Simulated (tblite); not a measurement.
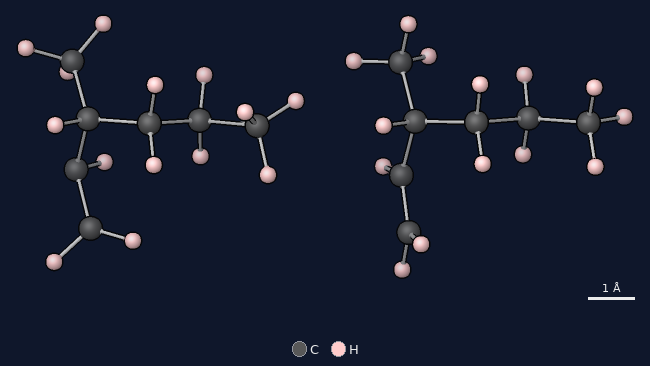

Two geometries of C$_{7}$H$_{14}$ (charge +1, multiplicity 2), drawn at one scale. One is the start of a relaxation, the other its converged end. Style: ball-and-stick. Shown at a tilt.

These are results of GFN2-xTB geometry optimisation, gas phase (tblite 0.8.0), not measurements. 

Q: Which geometry has the lower energy?

A: The right one is the relaxed one. Over 95 geometry steps the energy falls by 71.8 kcal/mol. An H atom moves most after the best rigid fit: 1.03 Å. By element the largest moves are H 1.03 Å, C 0.20 Å. Some distances before and after: C–C 1.484 → 1.342 Å, C–C 1.467 → 1.530 Å, C–C 1.495 → 1.554 Å, C–H 1.132 → 1.089 Å. Bond angles that change, for instance: C–C–C 110.0° → 124.8°, C–C–H 110.5° → 119.2°, C–C–H 108.1° → 116.0°. Groups turn about C–C by about 40°, C–C by about 30°. Cost: 0.66 s on 1 thread of Arm Neoverse V1, on a shared host.
